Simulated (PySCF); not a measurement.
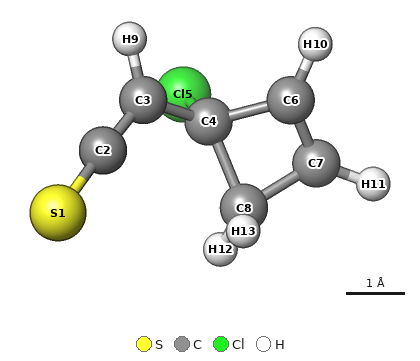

Fig. 1: The structure as given in the input (ball-and-stick view, seen at a tilt; atoms are numbered from 1 in the order of the input). Bond lengths as drawn: C–C 1.30 to 1.61 Å, C–Cl 1.79 Å, C–H 1.08 to 1.09 Å and C–S 1.56 Å.

**C₆H₅ClS: NMR shielding calculation**

- system: C₆H₅ClS
- method: GIAO PBE0/pcSseg-1 NMR shielding, non-relativistic, gas phase (PySCF 2.14.0)

The geometry comes from this level: GFN2-xTB, coordinate held. Figures and captions count atoms from 1; the log counts them from 0 in places.

**The input**
```
{"job": {"kind": "nmr", "xc": "PBE0", "basis": "pcSseg-1", "every": 1, "pop": false}, "charge": 0, "multiplicity": 1}
S      2.899263    -0.511734    -2.094000
C      1.860827     0.372797    -1.345178
C      0.958371     1.069119    -0.724295
C      0.031434     0.493650     0.302221
Cl     0.365858     1.269737     1.878727
C     -1.440905     0.370731     0.008405
C     -1.505741    -0.712828     0.793580
C     -0.095287    -1.104103     0.442700
H      0.857792     2.129114    -0.909272
H     -2.148121     1.130419    -0.274904
H     -2.319050    -1.310449     1.167087
H      0.536488    -1.574525     1.197884
H      0.005008    -1.601781    -0.512382
```

The first line tells a small driver script what to run in PySCF; the rest is the geometry in Å.

Command:
```bash
OMP_NUM_THREADS=1 python <driver script> task.json out
```

**What the program printed**
```
coarse grid: 12864 points
cycle   1  E = -1089.1710009753  dE =  1.375e+00  |g| = 3.777e-01  |ddm| = 3.703e+00
cycle   2  E = -1089.1613985469  dE =  9.602e-03  |g| = 4.549e-01  |ddm| = 7.654e-01
cycle   3  E = -1089.2075225665  dE = -4.612e-02  |g| = 8.304e-02  |ddm| = 4.008e-01
cycle   4  E = -1089.2086308941  dE = -1.108e-03  |g| = 5.273e-02  |ddm| = 1.349e-01
cycle   5  E = -1089.2093826014  dE = -7.517e-04  |g| = 1.504e-02  |ddm| = 6.663e-02
cycle   6  E = -1089.2094437042  dE = -6.110e-05  |g| = 3.707e-03  |ddm| = 1.973e-02
cycle   7  E = -1089.2094461102  dE = -2.406e-06  |g| = 2.155e-03  |ddm| = 5.396e-03
final grid: 117600 points
cycle   8  E = -1089.2608466842  dE = -2.184e-05  |g| = 1.059e-02  |ddm| = 3.693e-02
cycle   9  E = -1089.2607748800  dE =  7.180e-05  |g| = 1.901e-02  |ddm| = 2.805e-02
cycle  10  E = -1089.2608734528  dE = -9.857e-05  |g| = 2.719e-03  |ddm| = 2.015e-02
cycle  11  E = -1089.2608754055  dE = -1.953e-06  |g| = 6.252e-04  |ddm| = 3.245e-03
cycle  12  E = -1089.2608754821  dE = -7.657e-08  |g| = 2.652e-04  |ddm| = 7.944e-04
cycle  13  E = -1089.2608755004  dE = -1.830e-08  |g| = 4.440e-05  |ddm| = 3.017e-04
cycle  14  E = -1089.2608755008  dE = -4.311e-10  |g| = 1.790e-05  |ddm| = 6.764e-05
```

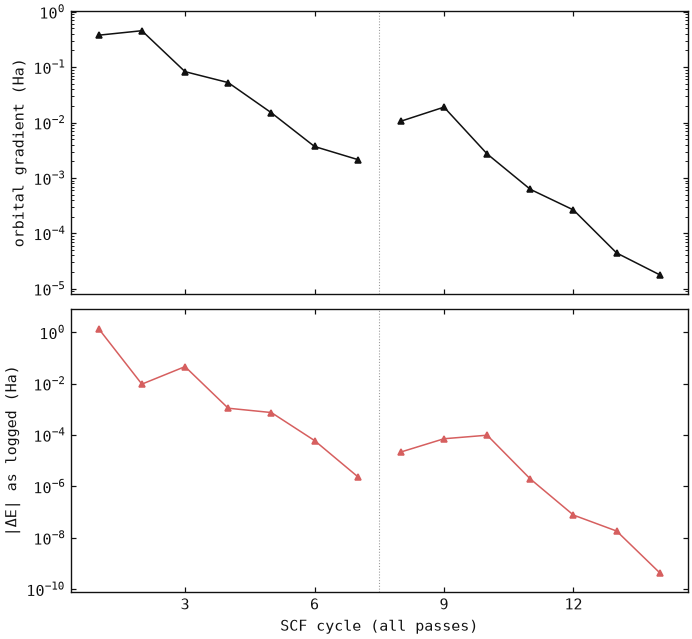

Fig. 2: Convergence of the self-consistent field: orbital gradient and size of the energy change against the SCF cycle. The dotted line marks the change from a coarse to the final integration grid. The first 7 cycles use a coarse grid, the final grid takes over at cycle 8, and the field converges after 14 cycles in all.

```
converged SCF energy = -1089.2608755008

GIAO shielding tensors (ppm)
atom      isotropic    diamagn.    paramagn.     s11        s22        s33       span
  0 S       94.526    1056.822    -962.296   -380.014     55.606    607.985    987.999
  1 C      -85.921     264.330    -350.252   -186.343    -47.689    -23.732    162.611
  2 C      108.307     253.586    -145.279     20.573    131.177    173.171    152.598
  3 C      114.544     243.837    -129.293     87.087    103.726    152.820     65.733
  4 Cl     533.785    1146.545    -612.760     -1.798    560.287   1042.865   1044.663
  5 C       25.925     252.891    -226.967    -86.202     22.333    141.642    227.844
  6 C       25.086     255.643    -230.557   -102.354     18.180    159.432    261.786
  7 C      136.172     244.457    -108.285    105.237    141.481    161.798     56.560
  8 H       26.145      27.977      -1.831     23.570     24.539     30.328      6.758
  9 H       24.892      31.345      -6.453     23.812     24.537     26.328      2.516
 10 H       24.674      31.617      -6.942     22.845     23.961     27.216      4.371
 11 H       28.727      29.417      -0.690     26.058     26.988     33.134      7.076
 12 H       28.389      30.075      -1.687     25.769     26.868     32.530      6.761
```

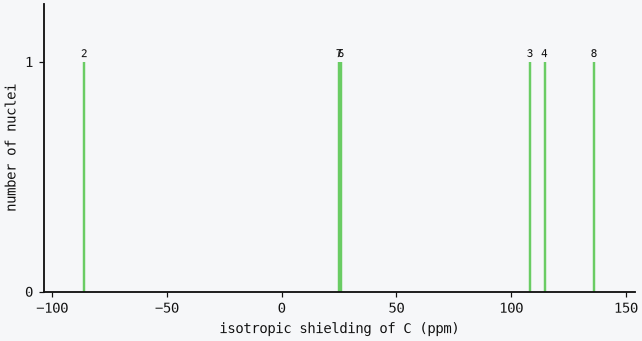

Fig. 3: Isotropic shieldings of the carbon nuclei in this fixed geometry, labelled by atom number; shielding grows to the right, so chemical shift grows to the left. The least shielded is C2 (−85.9 ppm), the most shielded C8 (136.2 ppm).

**Key numbers**

| quantity | value |
| --- | --- |
| outcome | converged |
| total energy | −1089.260876 hartree |
| HOMO | −6.55 eV |
| LUMO | −2.36 eV |
| dipole moment | 1.95 D |
| isotropic shielding, S | 94.5 ppm |
| isotropic shielding, C | −85.9 to 136.2 ppm |
| isotropic shielding, Cl | 533.8 ppm |
| isotropic shielding, H | 24.7 to 28.7 ppm |
| hardware | 1 CPU thread, shared host |
| wall time | 19 s |
| peak memory | 0.79 GiB |

Hardware used: one thread of AMD EPYC 7R13. The machine was shared with other jobs.
